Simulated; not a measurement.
Input file:

```
crystal:
  periodic: [false, false, false]
  atoms:
    - {symbol: Au, position_ang: [-0.005478, 0.001874, -0.608088]}
    - {symbol: C, position_ang: [0.010814, -0.003502, 1.318500]}
    - {symbol: O, position_ang: [0.020786, -0.006860, 2.449584]}
    - {symbol: I, position_ang: [-0.026122, 0.008488, -3.159996]}
basis:
  gaussian: {orbitals: def2-TZVP, initial_orbitals: start.molden}
hamiltonian: {xc: pbe0, dispersion: d4}
scf: {omitted_lower_state_checks: [starts]}
output: {forces: true, orbitals: {seedname: orbitals}}
```

Command:

```sh
dft run in.yaml --threads 2 --pin off --events-out ev --progress --plain --max-ram 4352MiB
```

Geometry: PBE0-D4/def2-SVP; core potentials replace the inner electrons of Au and I; not at a stationary point (largest force 0.6 eV/Å).

Level of theory: RKS PBE0-D4/def2-TZVP.

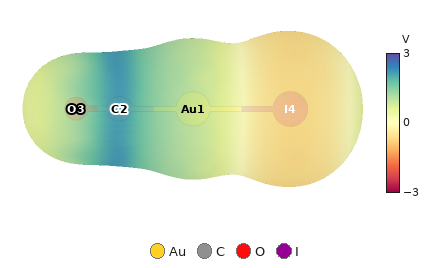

CAuIO (Au(CO)I). The molecular electrostatic potential painted on the density surface at 0.004 e/bohr³, seen across its widest extent; the colour scale runs from red (negative) to blue (positive).

Which sites attract a positive test charge, and which a negative one?

A positive charge is drawn to the negative regions and a negative charge to the positive ones. The most negative region (about −0.6 V) lies over I4, the most positive (about +2.2 V) over C2. I4 shows a σ-hole: about +0.6 V at the tip opposite its bond, against about −0.6 V on its flanks.

Time and hardware: the PBE0-D4/def2-TZVP single point behind this (4 atoms in its input) took 4.1 s (wall time) on 2 threads of Intel Xeon Platinum 8375C. The host was shared with other jobs. The program was a development build.
